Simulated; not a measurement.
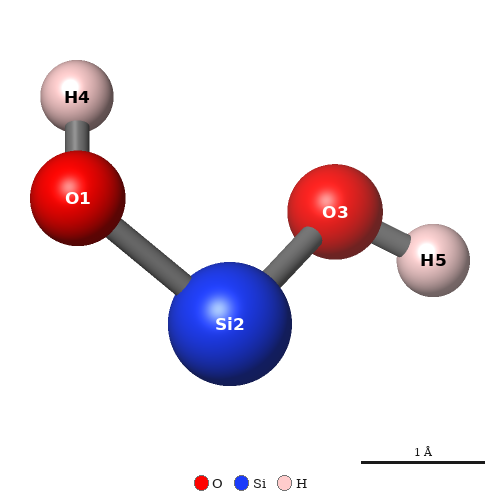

Source: calculation with the program.

Numbered structure. Geometry: moved along internal coordinates away from the minimum.

Which atoms are bonded, and how long are the bonds?

| bond | length (Å) | order |
| --- | --- | --- |
| O1–Si2 | 1.642 | single |
| O1–H4 | 0.964 | single |
| Si2–O3 | 1.705 | single |
| O3–H5 | 0.960 | single |

Time and hardware: the run behind this (5 atoms in its input) took 0.95 s on 2 threads (processor not recorded). The program was a development build.
